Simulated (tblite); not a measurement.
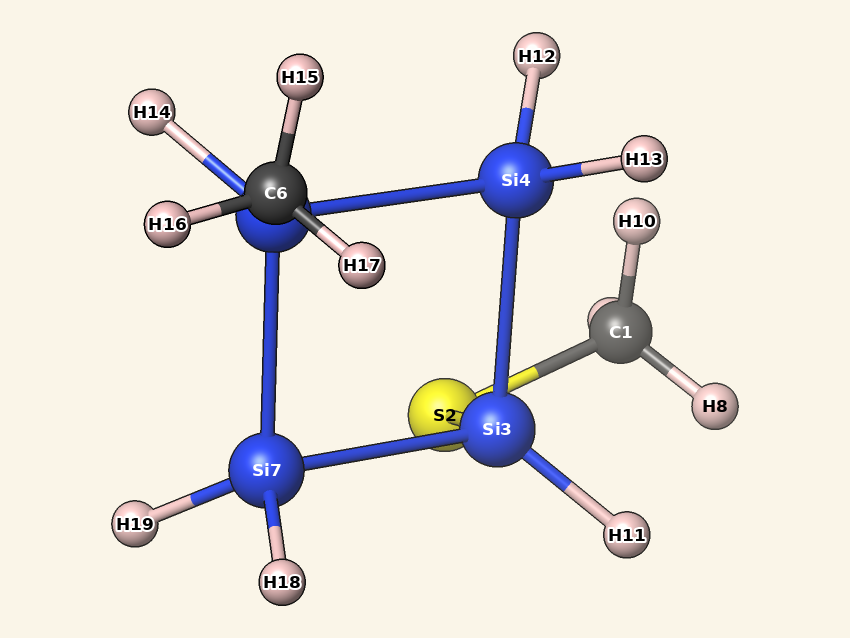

S2 lies behind Si3. The molecule seen a little off the Si3–S2 bond, Si3 in front. Atoms fade into the background with distance from the viewer. The geometry was computed by an optimisation with GFN2-xTB. A GFN2-xTB frequency run at this geometry shows a minimum.

### What is the torsion angle Si4–Si3–S2–C1? The sign is positive where the front bond must turn clockwise to cover the back bond.

67°, synclinal (gauche).

Run time: the GFN2-xTB harmonic vibrations run behind this (19 atoms in its input) took 2.1 s on one thread of Arm Neoverse N1, with a peak memory of 0.18 GiB. The host was shared with other jobs, which can slow a run.
